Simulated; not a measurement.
C2H7BClNSi

```xyz
13

B    -1.6958   -0.5091   -0.9857
C    -0.4433   -1.2733   -0.3724
N    -0.1349   -0.9374    1.0140
C     0.5410    0.1256    1.2723
Si    1.1476    1.4134   -0.0010
Cl   -0.5407    1.8617   -1.2299
H    -1.8924   -0.6181   -2.1767
H    -2.5620   -0.0746   -0.2615
H    -0.7406   -2.3492   -0.4258
H     0.4404   -1.1795   -1.0497
H     0.7263    0.3560    2.3453
H     2.2301    0.9375   -0.9196
H     1.5592    2.6856    0.6684
```

Level of theory: RKS BLYP-D4/def2-SVP.

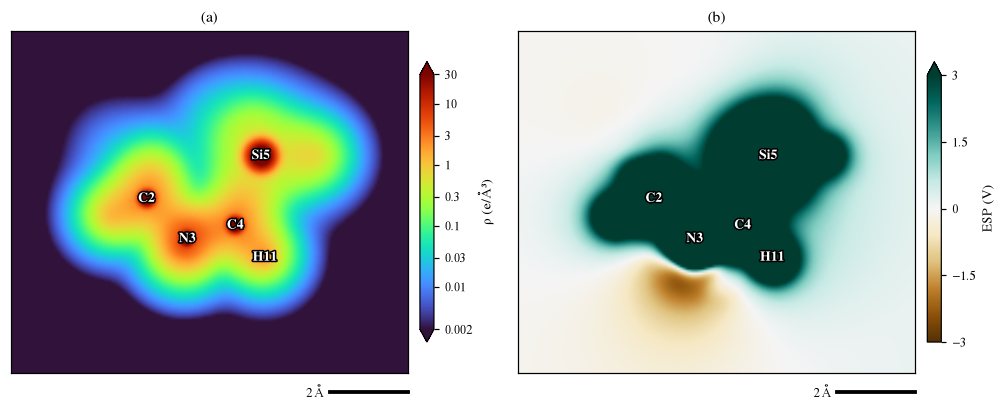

Figure 1. (a) total electron density; (b) molecular electrostatic potential on the plane of atoms N3, C4 and H11.

Interpret the plot.

Answer. The plane passes through C, N, Si and H nuclei. C–N (1.29 Å): ρ is about 2.7 e/Å³ halfway. C–Si (1.91 Å): ρ is about 0.92 e/Å³ halfway. C–H (1.11 Å): the density is about 1.9 e/Å³ at the midpoint. C–N (1.46 Å): the density is about 1.9 e/Å³ at the midpoint. In this plane, outside the dense part of the molecule, the potential is most negative (−2.3 V) near N3.

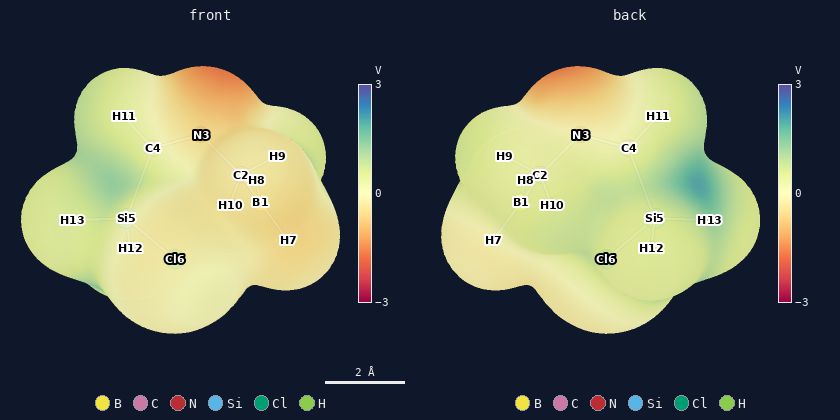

Figure 2. The electrostatic potential painted on the density surface at 0.002 e/bohr³, seen from the front and from behind; red is negative and blue positive.

Describe the electrostatic potential map.

Answer. The most negative region (about −1.5 V) lies over N3, the most positive (about +2.0 V) over Si5. N3 is a likely acceptor of a hydrogen bond.

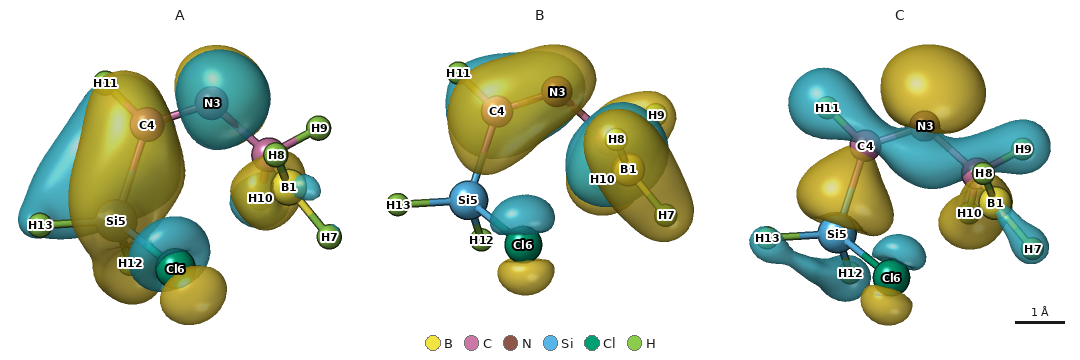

Figure 3. Three frontier orbitals at ±0.08 Å⁻³ᐟ² (yellow and cyan are the two phases), in no order.

Which picture is the HOMO−1, the HOMO and the LUMO?

Answer. B is the HOMO−1 (−6.97 eV). It lies mainly on C4 (about 25 %), N3 (about 20 %), C2 (about 20 %) and B1 (about 15 %). C is the HOMO (−5.38 eV). It lies mainly on N3 (about 55 %), C4 (about 10 %), C2 (about 10 %) and Si5 (about 10 %). A is the LUMO (−2.25 eV). It lies mainly on N3 (about 30 %), C4 (about 25 %), Si5 (about 20 %) and Cl6 (about 5 %).

What is the HOMO–LUMO gap?

Answer. 3.13 eV between the orbital energies.

Cost: the BLYP-D4/def2-SVP relaxation behind this (13 atoms in its input) needed 71 s on 2 threads of Intel Xeon Platinum 8488C (Sapphire Rapids), with a peak memory of 0.2 GiB. Launch command: `dft run input.yaml --threads 2 --pin off --max-ram 3072MiB --backend cpu --events-out ev --progress --plain --runs-dir out`. The host was shared with other jobs. The program was a development build.
